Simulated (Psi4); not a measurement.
# C2H5S (SMILES [CH2]SC) at UBLYP/def2-SVPD

Aim: the energy change on altering one bond length of C2H5S at UBLYP/def2-SVPD, from 2 runs. 

Program for the calculation: Psi4 1.11.

## 1. The structure to begin with

The species is C2H5S (8 atoms), typed as a doublet with charge 0. SMILES: `[CH2]SC`. The coordinates come from a PBE0-D4/def2-TZVP relaxation.

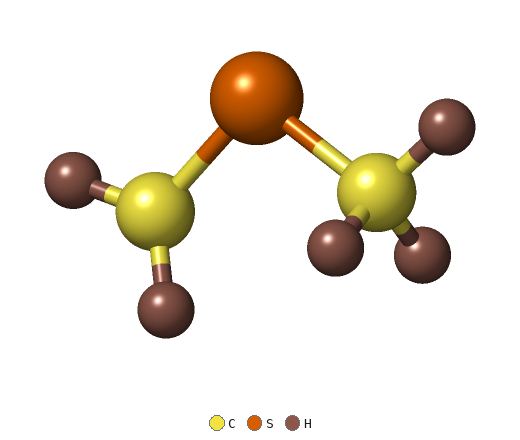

The structure, seen from a chosen angle (carbon yellow, sulfur orange, hydrogen brown).

## 2. The energy at UBLYP/def2-SVPD

Contents of run_ase.py:

```python
import numpy as np
from ase.calculators.psi4 import Psi4
from ase import Atoms

atoms = Atoms(['C', 'S', 'C', 'H', 'H', 'H', 'H', 'H'], positions=[
    [-0.766700, 1.107100, -0.688200],
    [0.844300, 0.622200, -0.483100],
    [0.650100, -0.872700, 0.489300],
    [-1.572500, 0.620600, -0.157700],
    [-0.947600, 1.994700, -1.276200],
    [0.157500, -0.650800, 1.437000],
    [1.649000, -1.260500, 0.688000],
    [0.077800, -1.617600, -0.064800],
])
calc = Psi4(atoms=atoms, method='blyp', basis='def2-SVPD', memory='1600MB', num_threads=1, charge=0, multiplicity=2, label='psi4-calc', reference='uks')
calc.psi4.set_options({'puream': True, 'e_convergence': 1e-09, 'd_convergence': 1e-08, 'scf_type': 'pk', 'dft_radial_points': 99, 'dft_spherical_points': 590, 'maxiter': 200})
atoms.calc = calc

print(f'energy: {atoms.get_potential_energy():.6f} eV')
```

Launch:

```sh
python run_ase.py
```

psi4-calc.dat:

```text
=> Loading Basis Set <=

    Name: DEF2-SVPD
    Role: ORBITAL
    Keyword: BASIS

         ---------------------------------------------------------
                                   SCF
                              UKS Reference
                        1 Threads,   1525 MiB Core
         ---------------------------------------------------------

  ==> Geometry <==

    Molecular point group: c1
    Full point group: C1

    Geometry (in Angstrom), charge = 0, multiplicity = 2:

       Center              X                  Y                   Z               Mass
    ------------   -----------------  -----------------  -----------------  -----------------
         C           -1.175707625417     0.750033182043    -0.406263113005    12.000000000000
         S            0.435292374583     0.265133182043    -0.201163113005    31.972071174400
         C            0.241092374583    -1.229766817957     0.771236886995    12.000000000000
[... 4 lines of this table left out ...]
         H           -0.331207625417    -1.974666817957     0.217136886995     1.007825032230

  Running in c1 symmetry.

  Rotational constants: A =      0.70453  B =      0.27417  C =      0.20519 [cm^-1]
  Rotational constants: A =  21121.20189  B =   8219.40954  C =   6151.32841 [MHz]
  Nuclear repulsion =  104.731076808614020

[... 122 lines left out ...]
   @UKS iter SAD:  -476.76500505840272   -4.76765e+02   0.00000e+00
[... 2 lines left out ...]
   @UKS iter   3:  -477.05296287851667   -1.84729e+00   2.88537e-03 DIIS/ADIIS
[... 2 lines left out ...]
   @UKS iter   6:  -477.12230126173790   -2.01790e-03   1.03503e-04 DIIS/ADIIS
[... 2 lines left out ...]
   @UKS iter   9:  -477.12240042295525   -1.52612e-06   4.48587e-06 DIIS
[... 2 lines left out ...]
   @UKS iter  12:  -477.12240061426485   -1.11567e-09   7.33297e-08 DIIS
[... 2 lines left out ...]
   @UKS iter  15:  -477.12240061431351   -3.06954e-12   3.29687e-09 DIIS
[... 10 lines left out ...]
   @S^2 Expected:                7.500000000E-01
[... 2 lines left out ...]
   @S   Observed:                5.000000000E-01
[... 39 lines left out ...]
    Final Occupation by Irrep:
              A
    DOCC [    16 ]
    SOCC [     1 ]
    NA   [    17 ]
    NB   [    16 ]

  @UKS Final Energy:  -477.12240061431351

   => Energetics <=

    Nuclear Repulsion Energy =            104.7310768086140200
    One-Electron Energy =                -862.5570570653098912
    Two-Electron Energy =                 318.9943903457253782
    DFT Exchange-Correlation Energy =     -38.2908107033430056
    Empirical Dispersion Energy =           0.0000000000000000
    VV10 Nonlocal Energy =                  0.0000000000000000
    Total Energy =                       -477.1224006143135057

  UHF NO Occupations:
  HONO-2 :   15  A 1.9994810
  HONO-1 :   16  A 1.9992063
  HONO-0 :   17  A 1.0000000
  LUNO+0 :   18  A 0.0007937
  LUNO+1 :   19  A 0.0005190
  LUNO+2 :   20  A 0.0001511
  LUNO+3 :   21  A 0.0001076

Computation Completed

Properties will be evaluated at   0.000000,   0.000000,   0.000000 [a0]

Properties computed using the SCF density matrix

 Multipole Moments:

 ------------------------------------------------------------------------------------
     Multipole            Electronic (a.u.)      Nuclear  (a.u.)        Total (a.u.)
 ------------------------------------------------------------------------------------

 L = 1.  Multiply by 2.5417464519 to convert [e a0] to [Debye]
 Dipole X            :          2.4086991           -2.5017170           -0.0930179
 Dipole Y            :          2.0809171           -2.5231718           -0.4422547
 Dipole Z            :         -1.5683048            1.9033648            0.3350600
 Magnitude           :                                                    0.5625893

 ------------------------------------------------------------------------------------

	total time  =         38 seconds =       0.63 minutes
```

The script printed:

```text
energy: -12983.161824 eV
```

It took 40 s on 1 thread of AMD EPYC 9R45 (Zen 5), shared host; peak memory 0.63 GiB.

## 3. The distorted shape: energy and gradient at UBLYP/def2-SVPD

Contents of job.json:

```json
{
  "schema_name": "qcschema_input",
  "schema_version": 1,
  "molecule": {
    "schema_name": "qcschema_molecule",
    "schema_version": 2,
    "symbols": ["C", "S", "C", "H", "H", "H", "H", "H"],
    "geometry": [-1.39379774, 2.51592089, -1.57618466, 1.65055105, 1.59959269, -1.18860183, 1.22851095, -1.64916399, 0.92464299, -2.91653905, 1.59656913, -0.57368495, -1.73564919, 4.1932418, -2.68734362, 0.29763186, -1.22983376, 2.71553644, 3.11615838, -2.38199978, 1.30013157, 0.14702069, -3.05682098, -0.12245425],
    "molecular_charge": 0,
    "molecular_multiplicity": 2,
    "fix_symmetry": "c1",
    "fix_com": true,
    "fix_orientation": true
  },
  "driver": "gradient",
  "model": {
    "method": "blyp",
    "basis": "def2-SVPD"
  },
  "keywords": {
    "reference": "uks",
    "puream": true,
    "e_convergence": 1e-09,
    "d_convergence": 1e-08,
    "scf_type": "pk",
    "dft_radial_points": 99,
    "dft_spherical_points": 590,
    "maxiter": 200
  }
}
```

Launch:

```sh
psi4 --qcschema job.json -n 1 --memory 1600MB
```

stdout, shortened:

```text
[...]
  Running in c1 symmetry.
[...]
   @UKS iter   1:  -476.57576561496853   -1.61014e-02   9.23653e-03 DIIS/ADIIS
[...]
   @UKS iter  13:  -477.11173789491085   -6.36646e-11   3.93221e-08 DIIS
[...]
  -Total Gradient:
     Atom            X                  Y                   Z
    ------   -----------------  -----------------  -----------------
       1        0.009879895968     0.000951500477    -0.000594671132
       2       -0.015121239084     0.041496690321    -0.026169360166
       3       -0.004535483999    -0.028557947852     0.019192859164
[... 4 lines of this table left out ...]
       8        0.005335325784     0.001086199328     0.009256871187
[...]
```

The result, in JSON:

```text
{
 "driver": "gradient",
 "model": {
  "method": "blyp",
  "basis": "def2-SVPD"
 },
 "success": true,
 "return_result": [0.009879895967522756, 0.0009515004772756644, -0.00059467113210784, -0.015121239083712656, 0.041496690321057295, -0.0261693601661441, -0.004535483998927151, -0.028557947851907572, 0.019192859164217646, 0.008388740745997353, 0.0034554832381449296, -0.004591595628220119, 0.0014559287690249917, -0.008457262272530408, 0.006361943990045804, 0.004537107525878742, -0.008398315365346735, -0.004997124118794716, -0.009941800071008089, -0.0015720135972142057, 0.0015359825482626419, 0.005335325783723477, 0.0010861993278567517, 0.009256871187006327],
 "properties": {
  "calcinfo_nbasis": 107,
  "calcinfo_nmo": 107,
  "calcinfo_nalpha": 17,
  "calcinfo_nbeta": 16,
  "calcinfo_natom": 8,
  "nuclear_repulsion_energy": 99.16224814299113,
  "return_energy": -477.11173789492767,
  "return_gradient": [0.009879895967522756, 0.0009515004772756644, -0.00059467113210784, -0.015121239083712656, 0.041496690321057295, -0.0261693601661441, -0.004535483998927151, -0.028557947851907572, 0.019192859164217646, 0.008388740745997353, 0.0034554832381449296, -0.004591595628220119, 0.0014559287690249917, -0.008457262272530408, 0.006361943990045804, 0.004537107525878742, -0.008398315365346735, -0.004997124118794716, -0.009941800071008089, -0.0015720135972142057, 0.0015359825482626419, 0.005335325783723477, 0.0010861993278567517, 0.009256871187006327],
  "scf_one_electron_energy": -851.4900461725738,
  "scf_two_electron_energy": 313.4326116330351,
  "scf_xc_energy": -38.216551498380035,
  "scf_dipole_moment": [-0.1293791890478353, -0.4689746707755553, 0.35468844984844594],
  "scf_total_energy": -477.11173789492767,
  "scf_total_gradient": [0.009879895967522756, 0.0009515004772756644, -0.00059467113210784, -0.015121239083712656, 0.041496690321057295, -0.0261693601661441, -0.004535483998927151, -0.028557947851907572, 0.019192859164217646, 0.008388740745997353, 0.0034554832381449296, -0.004591595628220119, 0.0014559287690249917, -0.008457262272530408, 0.006361943990045804, 0.004537107525878742, -0.008398315365346735, -0.004997124118794716, -0.009941800071008089, -0.0015720135972142057, 0.0015359825482626419, 0.005335325783723477, 0.0010861993278567517, 0.009256871187006327],
  "scf_iterations": 15
 }
}
```

Wall time 44 s (1 thread of AMD EPYC 9R45 (Zen 5), shared host); peak memory 0.62 GiB.

## 4. Outcome

Level: UBLYP/def2-SVPD.

```
                                                         quantity          value
                                        first shape: total energy  -477.12240 Eh
                                       first shape: dipole moment         1.43 D
                  first shape: HOMO energy (highest over α and β)       -3.53 eV
                   first shape: LUMO energy (lowest over α and β)       -2.23 eV
                                                first shape: ⟨S²⟩          0.753
                                    distorted shape: total energy  -477.11174 Eh
                                   distorted shape: dipole moment         1.53 D
              distorted shape: HOMO energy (highest over α and β)       -3.51 eV
               distorted shape: LUMO energy (lowest over α and β)       -2.17 eV
                                            distorted shape: ⟨S²⟩          0.753
                        distorted shape: largest force on an atom     2.640 eV/Å
energy change with the S2–C3 bond stretched from 1.794 to 2.063 Å       0.290 eV
```

**Reading.** With the S2–C3 bond stretched from 1.794 to 2.063 Å the energy rises by 0.29 eV (6.7 kcal/mol). The first shape isn't relaxed at this level, so the change isn't measured from a minimum.
